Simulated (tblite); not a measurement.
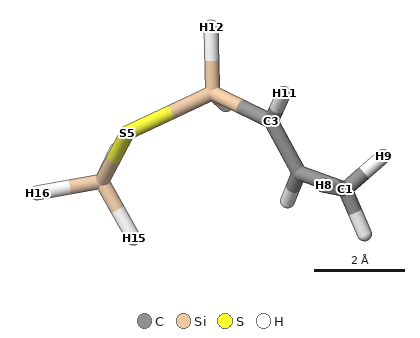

The structure as given in the input (stick view, seen at a tilt; atoms are numbered from 1 in the order of the input). Bond lengths as drawn: C–C 1.33 to 1.49 Å, C–H 1.09 to 1.13 Å, C–Si 1.83 Å, H–Si 1.44 to 1.49 Å and S–Si 2.15 to 2.17 Å.

## Geometry relaxation, with input and output: C3H10SSi2 (part 1 of 4)

- system: C3H10SSi2
- method: GFN2-xTB geometry optimisation, gas phase (tblite 0.8.0)

It belongs to a series of runs on one base structure; here: H on C replaced by CH3.

The input:
```
{"job": {"kind": "relax", "xc": "GFN2-xTB", "basis": "xTB"}, "charge": 0, "multiplicity": 1}
C     -3.020800     0.456500    -0.151600
C     -1.576800     0.126300    -0.257500
C     -1.084100    -0.720500     0.643600
Si     0.669600    -1.252800     0.684700
S      1.905000     0.224800     1.678600
Si     3.294700     0.916000     0.189400
H     -3.339000     1.209700    -0.894000
H     -3.170400     0.769900     0.910300
H     -3.656900    -0.460800    -0.304800
H     -0.934200     0.554000    -1.021900
H     -1.764200    -1.139700     1.410800
H      0.675600    -2.542200     1.441200
H      1.192900    -1.457700    -0.646300
H      3.782700    -0.158700    -0.685200
H      2.620300     1.897700    -0.662900
H      4.397900     1.586600     0.921800
```

The first line tells a small driver script what to run in tblite; the rest is the geometry in Å.

Machine: 1 CPU thread, shared host.

Run as:
```bash
OMP_NUM_THREADS=1 python <driver script> task.json out
```

The program's output:
```
step      E/eV     max force
  0    -496.20541    1.215
  1    -496.28277    0.760
  2    -496.32415    0.579
  3    -496.34257    0.477
  4    -496.37046    0.373
  5    -496.38733    0.345
  6    -496.40094    0.346
  7    -496.41496    0.278
  8    -496.42492    0.279
  9    -496.43209    0.170
 10    -496.43680    0.170
 11    -496.44036    0.142
 12    -496.44289    0.153
 13    -496.44461    0.099
 14    -496.44591    0.086
 15    -496.44705    0.097
 16    -496.44805    0.095
 17    -496.44885    0.063
 18    -496.44939    0.057
 19    -496.44970    0.043
 20    -496.44992    0.041
 21    -496.45018    0.045
 22    -496.45058    0.070
 23    -496.45115    0.076
 24    -496.45176    0.079
 25    -496.45227    0.054
 26    -496.45275    0.059
 27    -496.45336    0.091
 28    -496.45421    0.098
 29    -496.45519    0.106
 30    -496.45611    0.095
 31    -496.45698    0.070
 32    -496.45794    0.103
 33    -496.45903    0.096
 34    -496.45997    0.064
 35    -496.46068    0.060
 36    -496.46145    0.070
 37    -496.46262    0.103
 38    -496.46437    0.115
 39    -496.46667    0.120
 40    -496.46924    0.141
 41    -496.47189    0.120
 42    -496.47358    0.181
 43    -496.47611    0.181
 44    -496.47841    0.108
 45    -496.48143    0.089
 46    -496.48323    0.142
 47    -496.48781    0.234
 48    -496.49309    0.252
 49    -496.49727    0.239
 50    -496.50242    0.185
 51    -496.50581    0.164
 52    -496.51226    0.163
 53    -496.51506    0.154
 54    -496.51816    0.129
 55    -496.51979    0.115
 56    -496.52142    0.123
 57    -496.52386    0.097
 58    -496.52595    0.090
 59    -496.52759    0.087
 60    -496.52886    0.107
 61    -496.53007    0.115
 62    -496.53121    0.093
 63    -496.53237    0.104
 64    -496.53344    0.103
 65    -496.53445    0.086
 66    -496.53541    0.073
 67    -496.53618    0.054
 68    -496.53660    0.033
 69    -496.53679    0.028
 70    -496.53689    0.027
 71    -496.53700    0.025
 72    -496.53715    0.031
 73    -496.53736    0.035
 74    -496.53760    0.033
 75    -496.53783    0.034
 76    -496.53806    0.032
 77    -496.53834    0.041
 78    -496.53872    0.048
 79    -496.53913    0.044
 80    -496.53942    0.033
 81    -496.53958    0.030
 82    -496.53972    0.032
 83    -496.53990    0.028
 84    -496.54012    0.042
 85    -496.54030    0.040
 86    -496.54040    0.027
 87    -496.54046    0.017
 88    -496.54053    0.024
 89    -496.54061    0.024
 90    -496.54070    0.025
 91    -496.54081    0.026
 92    -496.54094    0.028
 93    -496.54109    0.030
 94    -496.54122    0.026
 95    -496.54132    0.021
 96    -496.54143    0.030
 97    -496.54161    0.038
 98    -496.54188    0.041
 99    -496.54224    0.050
100    -496.54267    0.070
101    -496.54317    0.080
102    -496.54407    0.096
103    -496.54529    0.139
104    -496.54759    0.169
105    -496.54996    0.140
106    -496.54936    0.285
107    -496.54804    0.266
108    -496.55253    0.123
109    -496.55388    0.079
110    -496.55458    0.076
111    -496.55558    0.071
112    -496.55744    0.090
113    -496.55923    0.093
114    -496.55924    0.151
115    -496.56083    0.096
116    -496.56143    0.067
117    -496.56247    0.055
118    -496.56281    0.060
119    -496.56321    0.055
120    -496.56359    0.051
121    -496.56395    0.041
122    -496.56427    0.044
123    -496.56460    0.045
124    -496.56497    0.061
125    -496.56549    0.062
126    -496.56621    0.081
127    -496.56695    0.096
128    -496.56759    0.077
129    -496.56808    0.068
130    -496.56845    0.063
131    -496.56875    0.041
132    -496.56905    0.036
133    -496.56943    0.052
134    -496.56992    0.065
135    -496.57019    0.045
136    -496.57040    0.041
137    -496.57055    0.032
138    -496.57066    0.021
139    -496.57075    0.017
140    -496.57082    0.018
141    -496.57087    0.017
142    -496.57092    0.015
143    -496.57096    0.020
144    -496.57102    0.018
145    -496.57109    0.026
146    -496.57118    0.030
147    -496.57131    0.030
148    -496.57144    0.025
149    -496.57153    0.019
150    -496.57158    0.016
151    -496.57161    0.014
152    -496.57164    0.012
153    -496.57167    0.013
154    -496.57170    0.012
155    -496.57172    0.011
156    -496.57175    0.011
157    -496.57176    0.010
158    -496.57177    0.009
```

Trajectory as extended XYZ (Å, eV, eV/Å), 50 of the 159 frames kept, from step=0 to step=158:
```
16
Properties=species:S:1:pos:R:3:forces:R:3 step=0 energy=-496.20541
C    -3.0208    0.4565   -0.1516   -0.8430  -0.0500  -0.0120
C    -1.5768    0.1263   -0.2575   -0.0510  -0.5050   0.3730
C    -1.0841   -0.7205    0.6436   -0.5370   0.0390   0.2620
Si    0.6696   -1.2528    0.6847    0.5720  -0.9370   0.5200
S     1.9050    0.2248    1.6786    0.1790  -0.0840  -0.1190
Si    3.2947    0.9160    0.1894    0.3900   0.3400  -0.0140
H    -3.3390    1.2097   -0.8940    0.0770  -0.2320   0.6480
H    -3.1704    0.7699    0.9103   -0.3160   0.1080  -1.0070
H    -3.6569   -0.4608   -0.3048    0.6180   0.8200   0.0820
H    -0.9342    0.5540   -1.0219   -0.3310  -0.0230   0.0980
H    -1.7642   -1.1397    1.4108    0.3900   0.3590  -0.5460
H     0.6756   -2.5422    1.4412    0.2550   0.5270  -0.1700
H     1.1929   -1.4577   -0.6463    0.2020   0.0120  -0.2770
H     3.7827   -0.1587   -0.6852   -0.1000   0.0280   0.2550
H     2.6203    1.8977   -0.6629   -0.0500  -0.0550   0.0760
H     4.3979    1.5866    0.9218   -0.4540  -0.3450  -0.1670
16
Properties=species:S:1:pos:R:3:forces:R:3 step=3 energy=-496.34257
C    -3.0380    0.4566   -0.1541    0.2630   0.0210  -0.0430
C    -1.5894    0.1073   -0.2446   -0.0250   0.1210  -0.1660
C    -1.0809   -0.7223    0.6502    0.3060  -0.1980   0.1200
Si    0.6904   -1.2877    0.6993    0.0780   0.1680  -0.2600
S     1.9180    0.2183    1.6697    0.1650  -0.1150  -0.1100
Si    3.3074    0.9301    0.1849   -0.1720  -0.0400  -0.1060
H    -3.3395    1.2069   -0.8663   -0.0710   0.2540  -0.0780
H    -3.1957    0.7830    0.8659   -0.3690   0.2930   0.0730
H    -3.6365   -0.4320   -0.3043   -0.1840  -0.1830  -0.1080
H    -0.9580    0.5498   -1.0123   -0.2850  -0.0720   0.1010
H    -1.7550   -1.1268    1.3944    0.0010   0.0010   0.0590
H     0.6941   -2.5254    1.4411    0.2630  -0.2210   0.2610
H     1.2038   -1.4569   -0.6573    0.0920  -0.0030   0.0060
H     3.7771   -0.1578   -0.6693   -0.0250  -0.0540   0.1280
H     2.6164    1.8957   -0.6591   -0.0830   0.0500  -0.0150
H     4.3783    1.5701    0.9177    0.0450  -0.0230   0.1380
16
Properties=species:S:1:pos:R:3:forces:R:3 step=6 energy=-496.40094
C    -3.0361    0.4623   -0.1582   -0.3230   0.0700   0.1040
C    -1.5954    0.0927   -0.2314   -0.0410   0.1720   0.0540
C    -1.0553   -0.7333    0.6537   -0.2000  -0.0180   0.0000
Si    0.7167   -1.3014    0.6842   -0.0280  -0.1300   0.0700
S     1.9485    0.1968    1.6521   -0.0080  -0.1070   0.1140
Si    3.2980    0.9380    0.1710    0.0470   0.0420   0.0200
H    -3.3441    1.2337   -0.8579    0.1620  -0.0680  -0.1570
H    -3.2614    0.8286    0.8416   -0.0640  -0.0090   0.0880
H    -3.6433   -0.4292   -0.3187   -0.0730   0.0690  -0.0630
H    -1.0027    0.5436   -1.0057    0.1180   0.0580  -0.2150
H    -1.7452   -1.1202    1.3944    0.1500  -0.1010   0.1460
H     0.7462   -2.5343    1.4715    0.2130   0.1070  -0.0110
H     1.2268   -1.4579   -0.6691    0.1000  -0.0510  -0.0800
H     3.7710   -0.1680   -0.6432    0.0310  -0.1100  -0.0450
H     2.6002    1.9034   -0.6607   -0.0810   0.0770  -0.0680
H     4.3684    1.5542    0.9325   -0.0040  -0.0010   0.0440
16
Properties=species:S:1:pos:R:3:forces:R:3 step=10 energy=-496.43680
C    -3.0646    0.4790   -0.1500    0.1230   0.0200  -0.0430
C    -1.6109    0.1109   -0.2158   -0.0380  -0.0540   0.0070
C    -1.0618   -0.7382    0.6478    0.0470   0.0130   0.0100
Si    0.7227   -1.3206    0.6741   -0.0760   0.1210  -0.0820
S     1.9687    0.1633    1.6569    0.0010  -0.0270  -0.0350
Si    3.2950    0.9453    0.1625   -0.0510  -0.0670   0.0330
H    -3.3226    1.2398   -0.8802    0.0030  -0.0070  -0.0510
H    -3.3182    0.8553    0.8411    0.0020  -0.0620  -0.0270
H    -3.6648   -0.4130   -0.3381   -0.0460   0.1040   0.0100
H    -1.0241    0.5417   -1.0223   -0.0950  -0.0530   0.1300
H    -1.7140   -1.1336    1.4215    0.0720   0.0120  -0.0100
H     0.8205   -2.5258    1.4913    0.0800   0.0390  -0.0410
H     1.2565   -1.4688   -0.6818   -0.0170  -0.0480   0.0810
H     3.7700   -0.1866   -0.6312   -0.0180   0.0790  -0.0090
H     2.5796    1.9154   -0.6685    0.0470  -0.0890   0.0600
H     4.3603    1.5447    0.9488   -0.0350   0.0180  -0.0320
16
Properties=species:S:1:pos:R:3:forces:R:3 step=13 energy=-496.44461
C    -3.0639    0.4859   -0.1523   -0.0670  -0.0140  -0.0200
C    -1.6194    0.1097   -0.2103    0.0200  -0.0630  -0.0070
C    -1.0621   -0.7367    0.6476    0.0200  -0.0380   0.0890
Si    0.7167   -1.3148    0.6662    0.0820   0.0230   0.0230
S     1.9716    0.1522    1.6568   -0.0150   0.0150   0.0140
Si    3.2908    0.9399    0.1660   -0.0140  -0.0350   0.0500
H    -3.3144    1.2385   -0.8922    0.0040   0.0780  -0.0090
H    -3.3289    0.8526    0.8379    0.0170   0.0400  -0.0050
H    -3.6755   -0.3951   -0.3419   -0.0570  -0.0270  -0.0250
H    -1.0365    0.5362   -1.0143    0.0230   0.0210  -0.0240
H    -1.6975   -1.1368    1.4294   -0.0220   0.0010   0.0350
H     0.8479   -2.5150    1.4875    0.0160   0.0320  -0.0480
H     1.2619   -1.4780   -0.6771   -0.0040  -0.0330  -0.0350
H     3.7684   -0.1823   -0.6317    0.0110   0.0070  -0.0490
H     2.5799    1.9077   -0.6636   -0.0080  -0.0320   0.0150
H     4.3534    1.5450    0.9481   -0.0060   0.0260  -0.0030
16
Properties=species:S:1:pos:R:3:forces:R:3 step=16 energy=-496.44805
C    -3.0689    0.4873   -0.1567    0.0110  -0.0180  -0.0050
C    -1.6222    0.1005   -0.2079   -0.0280   0.0060   0.0020
C    -1.0595   -0.7385    0.6562   -0.0390   0.0400  -0.0340
Si    0.7233   -1.3087    0.6635   -0.0080  -0.0230  -0.0110
S     1.9715    0.1496    1.6602    0.0000   0.0470   0.0820
Si    3.2878    0.9329    0.1726    0.0500   0.0150  -0.0290
H    -3.3095    1.2470   -0.8973    0.0320  -0.0210   0.0590
H    -3.3323    0.8569    0.8342    0.0180   0.0220  -0.0390
H    -3.6887   -0.3892   -0.3474   -0.0220   0.0140  -0.0280
H    -1.0408    0.5346   -1.0114    0.0190  -0.0380   0.0120
H    -1.6929   -1.1386    1.4389   -0.0170  -0.0100   0.0450
H     0.8641   -2.5070    1.4801    0.0090  -0.0300  -0.0040
H     1.2638   -1.4869   -0.6795   -0.0050  -0.0020  -0.0420
H     3.7689   -0.1788   -0.6380    0.0090  -0.0060  -0.0230
H     2.5787    1.8991   -0.6588   -0.0310  -0.0130   0.0050
H     4.3491    1.5486    0.9475    0.0020   0.0140   0.0110
16
Properties=species:S:1:pos:R:3:forces:R:3 step=19 energy=-496.44970
C    -3.0709    0.4858   -0.1591    0.0160   0.0030   0.0070
C    -1.6257    0.0965   -0.2076    0.0060  -0.0050   0.0050
C    -1.0617   -0.7378    0.6600    0.0070  -0.0230   0.0100
Si    0.7252   -1.3064    0.6614   -0.0250   0.0120   0.0010
S     1.9712    0.1537    1.6691    0.0110   0.0100  -0.0310
Si    3.2904    0.9302    0.1742   -0.0050   0.0040   0.0020
H    -3.3038    1.2502   -0.8950    0.0110   0.0040  -0.0060
H    -3.3311    0.8608    0.8295   -0.0050  -0.0020   0.0070
H    -3.6979   -0.3850   -0.3532    0.0000   0.0190  -0.0140
H    -1.0402    0.5296   -1.0090    0.0000  -0.0430   0.0060
H    -1.6918   -1.1395    1.4472    0.0130   0.0210  -0.0120
H     0.8723   -2.5063    1.4750    0.0020  -0.0260  -0.0040
H     1.2634   -1.4912   -0.6847   -0.0200   0.0260   0.0090
H     3.7704   -0.1774   -0.6444    0.0050   0.0010   0.0070
H     2.5746    1.8930   -0.6557   -0.0280  -0.0090   0.0040
H     4.3477    1.5527    0.9483    0.0130   0.0090   0.0090
16
Properties=species:S:1:pos:R:3:forces:R:3 step=23 energy=-496.45115
C    -3.0690    0.4874   -0.1595   -0.0200   0.0260  -0.0110
C    -1.6270    0.0895   -0.2041    0.0060  -0.0200  -0.0070
C    -1.0622   -0.7424    0.6643   -0.0110   0.0180   0.0100
Si    0.7235   -1.3049    0.6626    0.0590  -0.0390   0.0280
S     1.9732    0.1587    1.6667   -0.0350  -0.0430   0.0000
Si    3.2936    0.9314    0.1745    0.0120   0.0190  -0.0130
H    -3.2935    1.2550   -0.8942    0.0220   0.0250  -0.0150
H    -3.3329    0.8638    0.8276    0.0020  -0.0210   0.0160
H    -3.7051   -0.3746   -0.3635    0.0180  -0.0020   0.0090
H    -1.0387    0.5102   -1.0077    0.0130   0.0010  -0.0510
H    -1.6891   -1.1348    1.4548   -0.0350  -0.0250   0.0630
H     0.8805   -2.5129    1.4677   -0.0060   0.0270  -0.0250
H     1.2556   -1.4844   -0.6865   -0.0140   0.0280   0.0030
H     3.7737   -0.1758   -0.6460    0.0080   0.0140   0.0190
H     2.5604    1.8845   -0.6519    0.0010   0.0000  -0.0010
H     4.3495    1.5582    0.9512   -0.0210  -0.0080  -0.0260
16
Properties=species:S:1:pos:R:3:forces:R:3 step=26 energy=-496.45275
C    -3.0676    0.4923   -0.1612    0.0380  -0.0070  -0.0140
C    -1.6275    0.0790   -0.2021    0.0000  -0.0060  -0.0110
C    -1.0643   -0.7474    0.6736   -0.0160   0.0160   0.0280
Si    0.7257   -1.3061    0.6665   -0.0510   0.0050  -0.0300
S     1.9714    0.1592    1.6636    0.0110  -0.0180   0.0400
Si    3.2969    0.9343    0.1741   -0.0430  -0.0100   0.0010
H    -3.2776    1.2648   -0.8962    0.0170   0.0190   0.0240
H    -3.3337    0.8634    0.8282    0.0150  -0.0180  -0.0260
H    -3.7114   -0.3619   -0.3750    0.0260   0.0000   0.0080
H    -1.0353    0.4854   -1.0127   -0.0280  -0.0140  -0.0090
H    -1.6893   -1.1314    1.4719   -0.0010   0.0050   0.0200
H     0.8893   -2.5190    1.4558    0.0060  -0.0230   0.0220
H     1.2434   -1.4713   -0.6882    0.0070   0.0190  -0.0270
H     3.7794   -0.1716   -0.6457    0.0170   0.0070   0.0140
H     2.5433    1.8744   -0.6475    0.0210   0.0240  -0.0170
H     4.3496    1.5648    0.9510   -0.0190   0.0010  -0.0240
16
Properties=species:S:1:pos:R:3:forces:R:3 step=29 energy=-496.45519
C    -3.0589    0.4986   -0.1668    0.0010  -0.0290   0.0170
C    -1.6271    0.0622   -0.2014    0.0040   0.0200   0.0260
C    -1.0707   -0.7500    0.6924    0.0240  -0.0320  -0.0030
Si    0.7206   -1.3095    0.6676   -0.0500   0.0150  -0.0210
S     1.9698    0.1533    1.6671    0.0400  -0.0120   0.0060
Si    3.2914    0.9370    0.1738   -0.0750  -0.0390   0.0430
H    -3.2513    1.2833   -0.8938    0.0040  -0.0040   0.0260
H    -3.3303    0.8577    0.8246    0.0280   0.0200   0.0060
H    -3.7120   -0.3454   -0.3887   -0.0060  -0.0130  -0.0510
H    -1.0357    0.4479   -1.0241   -0.0130  -0.0480   0.0380
H    -1.6918   -1.1252    1.5014    0.0370   0.0830  -0.0540
H     0.9006   -2.5306    1.4425    0.0000  -0.0070   0.0040
H     1.2269   -1.4469   -0.6958   -0.0030   0.0050  -0.0030
H     3.7916   -0.1637   -0.6406    0.0060  -0.0130  -0.0040
H     2.5253    1.8668   -0.6461    0.0190   0.0340  -0.0300
H     4.3440    1.5736    0.9438   -0.0150   0.0210   0.0000
```

Cost: the GFN2-xTB geometry optimisation behind this (16 atoms in its input) took 2.1 s (wall time) on one thread of Arm Neoverse N1, with a peak memory of 0.18 GiB. The machine was shared, so the time is rough.
